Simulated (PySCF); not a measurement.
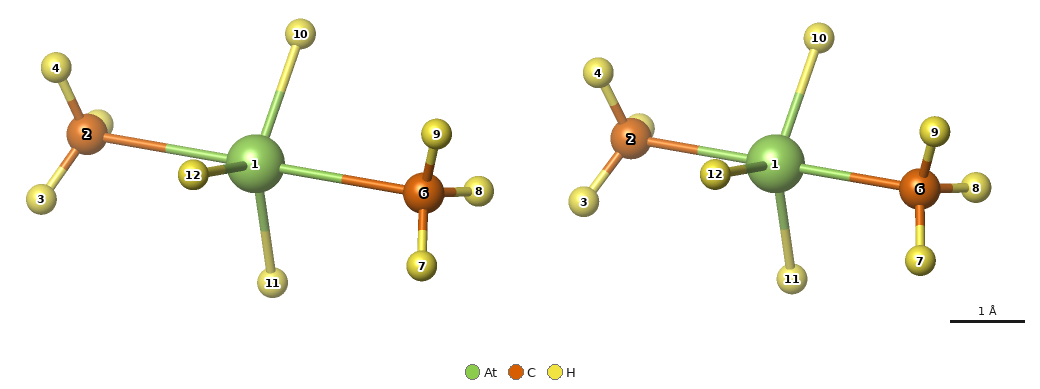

Two geometries of C2H9At, drawn at one scale. One is the start of a relaxation, the other its converged end. The picture is a ball-and-stick view, seen from a free direction.

Theory: RKS TPSS, At def2-SVP with ECP60, C def2-SVP, H def2-SVP; non-relativistic Hamiltonian with scalar-relativistic core potentials; density fitting (PySCF 2.14.0). Set-up: symmetry kept (D3h).

Question: Which geometry has the lower energy?

Answer: The left one is the relaxed one. Over 7 geometry steps the energy falls by 130.9 kJ/mol. The largest force component goes from 3.6 to 0.0027 eV/Å. The largest moves after the best rigid fit, 0.36 Å, are those of C atoms. Largest moves by element: C 0.36 Å, H 0.33 Å. At stays in place. Near-neighbour distances that change, for instance: At–C 2.185 → 2.548 Å, At–H 1.920 → 1.983 Å, C–H 1.090 → 1.102 Å. The run took 33 s on 2 threads of Intel(R) Xeon(R) 6975P-C (Granite Rapids), with other jobs on the host, peak memory 1.3 GiB.
